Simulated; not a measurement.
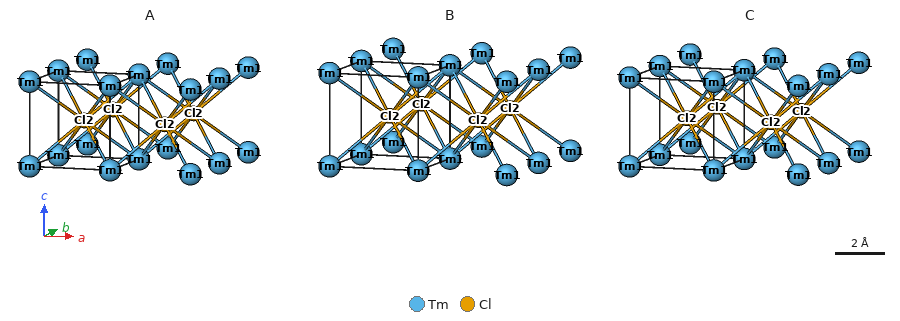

3 geometries from one relaxation of solid TmCl (a generated structure, set up in Pm-3m) (coarse preliminary run), in shuffled order. Style: ball-and-stick. Shown: the cell of the calculation, repeated 2 × 2 × 1 with one cell outlined, slightly off an axis.

Theory: DFT PBE, scalar-relativistic, plane waves, PAW; 4f electrons in the core of a trivalent norm-conserving potential. Set-up: plane-wave cutoff 690 eV; k-point mesh 4 × 4 × 4; occupations gaussian; smearing width 0.1 eV; no spin polarisation; cell and atoms relaxed; force threshold 0.04 eV/Å; at most 70 steps.

Q: Order the frames from highest to lowest energy.

A: B, C, A. They are steps 0, 1, 3, at +179 meV per atom, +36.4 meV per atom relative to the last. No atom moves by more than 0.005 Å relative to the cell. The drawn cell changes as follows: a = b = c 3.874 → 3.518 Å (−9.2 %); the volume changes by −25.1 %. Near-neighbour distances that change, for instance: Tm1–Tm1 3.874 → 3.518 Å, Tm1–Cl2 3.355 → 3.047 Å. The space group stays Pm-3m (No. 221). After 2 accepted moves (3 points after the start) the energy has fallen by 179 meV per atom. All forces vanish by symmetry, so only the cell relaxes. Pressure: −6.98 GPa at the start and −0.22 GPa at the end. At 1 point the geometry stayed and the basis and grid were re-selected for the new cell (energy shift of 2.5 meV per atom at most each time).

Limits of the set-up: the k-point mesh is coarse for a cell with partly filled bands.

Time and hardware: the PBE cell relaxation behind this (2 atoms in its input) took 11 s of wall time on one thread of Intel Xeon at 2.5 GHz (Skylake/Cascade Lake), with a peak memory of 0.33 GiB. The command was `dft run input.yaml --threads 1 --pin off --max-ram 2560MiB --backend cpu --events-out ev --progress --plain --runs-dir out`. The host was shared, and the program was a development build.
